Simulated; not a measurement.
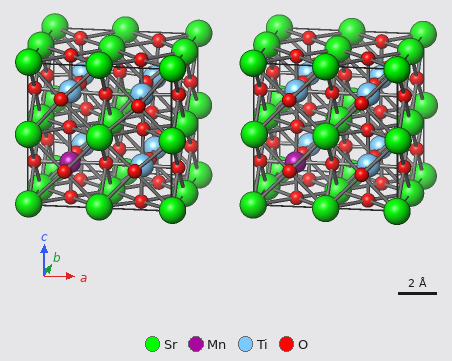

Two geometries of a defect cell of composition Sr₈MnTi₇O₂₄ (cell charge −1), drawn at one scale. One is the start of a relaxation, the other its converged end. The picture is a ball-and-stick view of the cell of the calculation, seen slightly off an axis.

Computed with DFT, PBEsol, PAW, plane waves. Set-up: plane-wave cutoff 420 eV; k-point mesh 1 × 1 × 1; mesh shifted by (0.25, 0.25, 0.25); collinear spin; atoms relaxed in a fixed cell; force threshold 0.03 eV/Å; at most 80 steps.

> Which one is relaxed?

The left one is the relaxed one. The atom that moves furthest is an O atom (0.22 Å along [1 0 −1]). Largest moves by element: O 0.22 Å, Sr 0.11 Å, Ti 0.05 Å, Mn 0.03 Å. The cell doesn't change. Among the contacts that change: O–Sr 2.731 → 3.025 Å, O–Sr 2.768 → 3.054 Å, O–Sr 2.783 → 3.016 Å, O–Sr 2.810 → 3.036 Å. Bond angles that change, for instance: Ti–O–Ti 179.1° → 167.0°, Ti–O–Ti 177.5° → 165.9°, Ti–O–Ti 179.3° → 168.4°. The energy falls by 0.416 eV per cell of the calculation in 12 geometry steps. The largest force component goes from 1.1 to 0.024 eV/Å. The run took 16 s on 1 × NVIDIA GB200 with 8 threads of Arm Neoverse-V2, peak memory 1.7 GiB.

Limits of the set-up: the periodic images lie only 7.8 Å apart, so the values are limited by the cell's size; the cell is charged, on a uniform background, and energies carry no finite-size correction.
